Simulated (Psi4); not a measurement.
**Run report: P$_{2}$NH$_{4}$OF, interaction calculation (part 1 of 2)**

The run: interaction calculation of P$_{2}$NH$_{4}$OF. Method and program: wB97X-D/3-21G, RKS (Psi4 1.11).

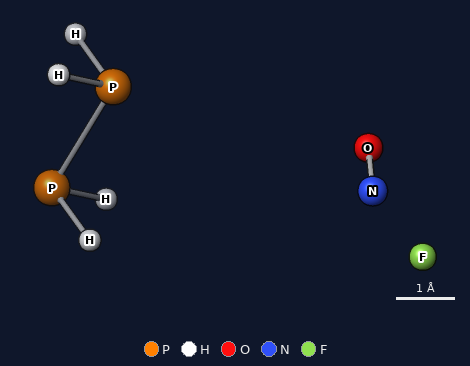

The structure (ball-and-stick view, seen at a tilt). Sticks are drawn by distance; a stretched bond gets none, so the picture shows separate pieces.

## Input file (calc.py)
```python
import psi4

psi4.set_memory(1600000000)
psi4.set_num_threads(1)
psi4.set_output_file('fh4nop2.out', False)

m = psi4.geometry("""
0 1
P      0.365100    -1.048800    -0.082300
P     -0.365200     1.049100     0.078100
H     -0.497000    -1.521600     0.945000
H     -0.572100    -1.392900    -1.094900
H      0.502800     1.524600    -0.942900
H      0.566400     1.389600     1.097000
--
0 1
O     -5.214440     2.010950    -2.031560
N     -5.541820     1.713850    -3.081100
F     -6.607760     0.670650    -3.040460
symmetry c1
no_reorient
no_com
""")

E, wfn = psi4.energy('wb97x-d/3-21G', bsse_type=['cp', 'nocp'], molecule=m, return_wfn=True)
print('E =', round(E, 9))
```

Machine: 1 thread of Intel Xeon @ 2.60GHz (Ice Lake), 24 GiB of memory available, shared host.

Launch command:
```bash
python calc.py
```

## Output
```
Psi4 1.11 release

  //>>>>>>>>>>>>>>>>>>>>>>>>>>>>>>>>>>>//
  //   ManyBody Setup: N-Body Levels 2 //
  //<<<<<<<<<<<<<<<<<<<<<<<<<<<<<<<<<<<//

    Model chemistry "(auto)" (§A):          5
        Number of 1-body computations:      4 (nocp: 2, cp: 2, vmfc_compute: 0)
        Number of 2-body computations:      1 (nocp: 1, cp: 1, vmfc_compute: 0)

    -----------------------------------------------------------------------
                               Psi4 1.11 release

    h
    h
    h

    -----------------------------------------------------------------------

    Memory:     1.5 GiB
    Threads:    1
                ecpint, einsums, f̶o̶r̶t̶e̶, gauxc, gcp, g̶d̶m̶a̶, geometric, g̶p̶u̶_̶d̶f̶c̶c̶,
                i̶n̶t̶e̶g̶r̶a̶t̶o̶r̶x̶x̶, i̶p̶i̶, libefp, m̶d̶i̶, m̶p̶2̶d̶, m̶r̶c̶c̶, ooo,
                o̶p̶e̶n̶f̶e̶r̶m̶i̶o̶n̶p̶s̶i̶4̶, pcmsolver, p̶s̶i̶4̶f̶o̶c̶k̶c̶i̶, p̶s̶i̶x̶a̶s̶,
                p̶y̶e̶i̶n̶s̶u̶m̶s̶, r̶e̶s̶p̶, s̶i̶m̶i̶n̶t̶, s̶n̶s̶m̶p̶2̶,
                v̶2̶r̶d̶m̶_̶c̶a̶s̶s̶c̶f̶

   => Loading Basis Set <=

    Name: 3-21G
    Role: ORBITAL
    Keyword: BASIS

   => WB97X-D: Empirical Dispersion <=

    Chai and Head-Gordon Dispersion Correction

        s6 =       1.000000

         ---------------------------------------------------------
                                   SCF
                              RKS Reference
                        1 Threads,   1525 MiB Core
         ---------------------------------------------------------

  ==> Geometry <==

    Molecular point group: c1
    Full point group: C1

    Geometry (in Bohr), charge = 0, multiplicity = 1:

       Center              X                  Y                   Z               Mass
    ------------   -----------------  -----------------  -----------------  -----------------
         P            0.689939008405    -1.981944760380    -0.155524460125    30.973761998420
         P           -0.690127981017     1.982511678218     0.147587610398    30.973761998420
         H           -0.939193884352    -2.875407272497     1.785791188558     1.007825032230
         H           -1.081112316374    -2.632199520150    -2.069061134764     1.007825032230
         H            0.950154295880     2.881076450873    -1.781822763694     1.007825032230
         H            1.070340877459     2.625963423936     2.073029559627     1.007825032230

  Running in c1 symmetry.

  Rotational constants: A =      2.15252  B =      0.19476  C =      0.19342 [cm^-1]
  Rotational constants: A =  64530.87906  B =   5838.88252  C =   5798.60463 [MHz]
  Nuclear repulsion =   88.619053933149118

  Charge       = 0
  Multiplicity = 1
  Electrons    = 34
  Nalpha       = 17
  Nbeta        = 17

  ==> Algorithm <==

  SCF Algorithm Type is DF.
  DIIS enabled.
  MOM disabled.
  Fractional occupation disabled.
  Guess Type is SAD.
  Energy threshold   = 1.00e-06
  Density threshold  = 1.00e-06
  Integral threshold = 1.00e-12

  ==> Primary Basis <==

  Basis Set: 3-21G
    Blend: 3-21G
    Number of shells: 22
    Number of basis functions: 34
    Number of Cartesian functions: 34
    Spherical Harmonics?: false
    Max angular momentum: 1

  ==> DFT Potential <==

   => LibXC <=

    Version 7.1.2

   => Composite Functional: WB97X-D <=

    wB97X-D Hyb-GGA Exchange-Correlation Functional

    Deriv               =              1
    GGA                 =           TRUE
    Meta                =          FALSE

    Exchange Hybrid     =           TRUE
    MP2 Hybrid          =          FALSE

   => Exchange-Correlation Functionals <=

    1.0000   wB97X-D range-separated functional

   => Exact (HF) Exchange <=

    0.7780            HF,LR [omega = 0.2000]
    0.2220               HF

   => LibXC Density Thresholds  <==

    XC_HYB_GGA_XC_WB97X_D:  1.00E-14

   => Molecular Quadrature <=

    Radial Scheme          =       TREUTLER
    Pruning Scheme         =           NONE
    Nuclear Scheme         =       TREUTLER

    Blocking Scheme        =         OCTREE
    BS radius alpha        =              1
    Pruning alpha          =              1
    Radial Points          =             75
    Spherical Points       =            302
    Total Points           =         129182
    Total Blocks           =           1030
    Max Points             =            256
    Max Functions          =             33
    Weights Tolerance      =       1.00E-15

   => Loading Basis Set <=

    Name: (3-21G AUX)
    Role: JKFIT
    Keyword: DF_BASIS_SCF

  ==> Integral Setup <==

  DFHelper Memory: AOs need 0.011 GiB; user supplied 1.017 GiB.
  SCF_SUBTYPE=INCORE selected. In-core MEM_DF algorithm will be used.
  Using in-core AOs.

  ==> MemDFJK: Density-Fitted J/K Matrices <==

    J tasked:                   Yes
    K tasked:                   Yes
    wK tasked:                  Yes
    Omega:                2.000E-01
    Memory [MiB]:              1041
    Algorithm:                 Core
    Schwarz Cutoff:           1E-12
    Mask sparsity (%):       1.5571
    Fitting Condition:        1E-10

   => Auxiliary Basis Set <=

  Basis Set: (3-21G AUX)
    Blend: DEF2-UNIVERSAL-JKFIT
    Number of shells: 100
    Number of basis functions: 390
    Number of Cartesian functions: 390
    Spherical Harmonics?: false
    Max angular momentum: 4

  Cached 100.0% of DFT collocation blocks in 0.100 [GiB].

  Minimum eigenvalue in the overlap matrix is 1.1811248945E-02.
  Reciprocal condition number of the overlap matrix is 3.1735823956E-03.
    Using symmetric orthogonalization.

  ==> Pre-Iterations <==

  SCF Guess: Superposition of Atomic Densities via on-the-fly atomic UHF (no occupation information).

   -------------------------
    Irrep   Nso     Nmo
   -------------------------
     A         34      34
   -------------------------
    Total      34      34
   -------------------------

  ==> Iterations <==

                           Total Energy        Delta E     RMS |[F,P]|

   @DF-RKS iter SAD:  -681.17619679915163   -6.81176e+02   0.00000e+00
   @DF-RKS iter   1:  -681.52449668620648   -3.48300e-01   6.24938e-03 DIIS/ADIIS
   @DF-RKS iter   2:  -681.55462954286463   -3.01329e-02   2.73456e-03 DIIS/ADIIS
   @DF-RKS iter   3:  -681.55970123384247   -5.07169e-03   2.24031e-04 DIIS/ADIIS
   @DF-RKS iter   4:  -681.55976864650506   -6.74127e-05   3.66924e-05 DIIS
   @DF-RKS iter   5:  -681.55977056763084   -1.92113e-06   2.94510e-06 DIIS
   @DF-RKS iter   6:  -681.55977058888129   -2.12505e-08   4.47680e-07 DIIS
  Energy and wave function converged.

  ==> Post-Iterations <==

   Electrons on quadrature grid:
      Ntotal   =   34.0000188320 ; deviation = 1.883e-05

    Orbital Energies [Eh]
    ---------------------

    Doubly Occupied:

       1A    -76.694089     2A    -76.694080     3A     -6.645087
       4A     -6.644326     5A     -4.793385     6A     -4.792616
       7A     -4.792508     8A     -4.792335     9A     -4.787450
      10A     -4.787377    11A     -0.818948    12A     -0.707895
      13A     -0.513511    14A     -0.459985    15A     -0.436554
      16A     -0.409559    17A     -0.316516

    Virtual:

      18A      0.057744    19A      0.104073    20A      0.110309
      21A      0.136671    22A      0.179234    23A      0.481769
      24A      0.484419    25A      0.511730    26A      0.521231
      27A      0.532819    28A      0.546733    29A      0.691850
      30A      0.806196    31A      1.056412    32A      1.069138
      33A      1.076011    34A      1.130865

    Final Occupation by Irrep:
              A
    DOCC [    17 ]
    NA   [    17 ]
    NB   [    17 ]

  @DF-RKS Final Energy:  -681.55977058888129

   => Energetics <=

    Nuclear Repulsion Energy =             88.6190539331491181
    One-Electron Energy =               -1118.4141048767901339
    Two-Electron Energy =                 382.8621343154207466
    DFT Exchange-Correlation Energy =     -34.6258115569214695
    Empirical Dispersion Energy =          -0.0010424037395436
    VV10 Nonlocal Energy =                  0.0000000000000000
    Total Energy =                       -681.5597705888812925

Computation Completed

Properties will be evaluated at   0.000000,   0.000000,   0.000000 [a0]

Properties computed using the SCF density matrix

 Multipole Moments:

 ------------------------------------------------------------------------------------
     Multipole            Electronic (a.u.)      Nuclear  (a.u.)        Total (a.u.)
 ------------------------------------------------------------------------------------

 L = 1.  Multiply by 2.5417464519 to convert [e a0] to [Debye]
 Dipole X            :          0.0027686           -0.0026456            0.0001230
 Dipole Y            :         -0.0080746            0.0079368           -0.0001378
 Dipole Z            :          0.1137142           -0.1111159            0.0025983
 Magnitude           :                                                    0.0026049

 ------------------------------------------------------------------------------------

	total time  =          3 seconds =       0.05 minutes

    Psi4 run time: 0:00:03.04

    -----------------------------------------------------------------------
                               Psi4 1.11 release

    h
    h
    h

    -----------------------------------------------------------------------

    Memory:     1.5 GiB
    Threads:    1
                ecpint, einsums, f̶o̶r̶t̶e̶, gauxc, gcp, g̶d̶m̶a̶, geometric, g̶p̶u̶_̶d̶f̶c̶c̶,
                i̶n̶t̶e̶g̶r̶a̶t̶o̶r̶x̶x̶, i̶p̶i̶, libefp, m̶d̶i̶, m̶p̶2̶d̶, m̶r̶c̶c̶, ooo,
                o̶p̶e̶n̶f̶e̶r̶m̶i̶o̶n̶p̶s̶i̶4̶, pcmsolver, p̶s̶i̶4̶f̶o̶c̶k̶c̶i̶, p̶s̶i̶x̶a̶s̶,
                p̶y̶e̶i̶n̶s̶u̶m̶s̶, r̶e̶s̶p̶, s̶i̶m̶i̶n̶t̶, s̶n̶s̶m̶p̶2̶,
                v̶2̶r̶d̶m̶_̶c̶a̶s̶s̶c̶f̶

  ==> Geometry <==

    Molecular point group: c1
    Full point group: C1

    Geometry (in Bohr), charge = 0, multiplicity = 1:

       Center              X                  Y                   Z               Mass
    ------------   -----------------  -----------------  -----------------  -----------------
         O           -9.853863497632     3.800144751989    -3.839092007435    15.994914619570
         N          -10.472522036585     3.238707120116    -5.822435165148    14.003074004430
         F          -12.486856702755     1.267344826038    -5.745636695409    18.998403162730

  Running in c1 symmetry.

  Rotational constants: A =      0.54248  B =      0.00781  C =      0.00774 [cm^-1]
  Rotational constants: A =  16263.25599  B =    234.27963  C =    231.97383 [MHz]
  Nuclear repulsion =   65.836599761991110

  Charge       = 0
  Multiplicity = 1
  Electrons    = 24
  Nalpha       = 12
  Nbeta        = 12

  ==> Primary Basis <==

  Basis Set: 3-21G
    Blend: 3-21G
    Number of shells: 15
    Number of basis functions: 27
    Number of Cartesian functions: 27
    Spherical Harmonics?: false
    Max angular momentum: 1

   => Molecular Quadrature <=

    Radial Scheme          =       TREUTLER
    Pruning Scheme         =           NONE
    Nuclear Scheme         =       TREUTLER

    Blocking Scheme        =         OCTREE
    BS radius alpha        =              1
    Pruning alpha          =              1
    Radial Points          =             75
    Spherical Points       =            302
    Total Points           =          62629
    Total Blocks           =            532
    Max Points             =            254
    Max Functions          =             26
    Weights Tolerance      =       1.00E-15

  ==> Integral Setup <==

  DFHelper Memory: AOs need 0.005 GiB; user supplied 1.076 GiB.
  SCF_SUBTYPE=INCORE selected. In-core MEM_DF algorithm will be used.
  Using in-core AOs.

  ==> MemDFJK: Density-Fitted J/K Matrices <==

    J tasked:                   Yes
    K tasked:                   Yes
    wK tasked:                  Yes
    Omega:                2.000E-01
    Memory [MiB]:              1101
    Algorithm:                 Core
    Schwarz Cutoff:           1E-12
    Mask sparsity (%):       0.8230
    Fitting Condition:        1E-10

   => Auxiliary Basis Set <=

  Basis Set: (3-21G AUX)
    Blend: DEF2-UNIVERSAL-JKFIT
    Number of shells: 75
    Number of basis functions: 279
    Number of Cartesian functions: 279
    Spherical Harmonics?: false
    Max angular momentum: 4

  Cached 100.0% of DFT collocation blocks in 0.042 [GiB].

  Minimum eigenvalue in the overlap matrix is 2.8963091559E-02.
  Reciprocal condition number of the overlap matrix is 9.9305345610E-03.
    Using symmetric orthogonalization.

  ==> Pre-Iterations <==

  SCF Guess: Superposition of Atomic Densities via on-the-fly atomic UHF (no occupation information).

   -------------------------
    Irrep   Nso     Nmo
   -------------------------
     A         27      27
   -------------------------
    Total      27      27
   -------------------------

  ==> Iterations <==

                           Total Energy        Delta E     RMS |[F,P]|

   @DF-RKS iter SAD:  -227.84465986136615   -2.27845e+02   0.00000e+00
   @DF-RKS iter   1:  -228.27835268863382   -4.33693e-01   1.63635e-02 DIIS/ADIIS
   @DF-RKS iter   2:  -228.20964222285713    6.87105e-02   2.51519e-02 DIIS/ADIIS
   @DF-RKS iter   3:  -228.35656464482958   -1.46922e-01   1.09331e-03 DIIS/ADIIS
   @DF-RKS iter   4:  -228.35636807257140    1.96572e-04   1.48200e-03 DIIS/ADIIS
   @DF-RKS iter   5:  -228.35689477283611   -5.26700e-04   1.26025e-04 DIIS/ADIIS
   @DF-RKS iter   6:  -228.35689973693681   -4.96410e-06   2.98289e-05 DIIS
   @DF-RKS iter   7:  -228.35690010887075   -3.71934e-07   9.55714e-06 DIIS
   @DF-RKS iter   8:  -228.35690016297036   -5.40996e-08   1.74310e-06 DIIS
   @DF-RKS iter   9:  -228.35690016611616   -3.14580e-09   4.20206e-07 DIIS
  Energy and wave function converged.

  ==> Post-Iterations <==

   Electrons on quadrature grid:
      Ntotal   =   24.0000106809 ; deviation = 1.068e-05

    Final Occupation by Irrep:
              A
    DOCC [    12 ]
    NA   [    12 ]
    NB   [    12 ]

  @DF-RKS Final Energy:  -228.35690016611616

   => Energetics <=

    Nuclear Repulsion Energy =             65.8365997619911099
    One-Electron Energy =                -445.2685650294233710
    Two-Electron Energy =                 169.2388686444247128
    DFT Exchange-Correlation Energy =     -18.1637534201775033
    Empirical Dispersion Energy =          -0.0000501229311186
    VV10 Nonlocal Energy =                  0.0000000000000000
    Total Energy =                       -228.3569001661161622

Computation Completed

Properties will be evaluated at   0.000000,   0.000000,   0.000000 [a0]

Properties computed using the SCF density matrix

 Multipole Moments:

 ------------------------------------------------------------------------------------
     Multipole            Electronic (a.u.)      Nuclear  (a.u.)        Total (a.u.)
 ------------------------------------------------------------------------------------

 L = 1.  Multiply by 2.5417464519 to convert [e a0] to [Debye]
 Dipole X            :        264.7813868         -264.5202726            0.2611142
 Dipole Y            :        -64.2237395           64.4782113            0.2544718
 Dipole Z            :        123.2194262         -123.1805125            0.0389137
 Magnitude           :                                                    0.3666754
```

The Psi4 run behind this (9 atoms in its input) took 22 s of wall time on one thread of Intel Xeon at 2.6 GHz (Ice Lake). The machine was shared, so the time is rough.
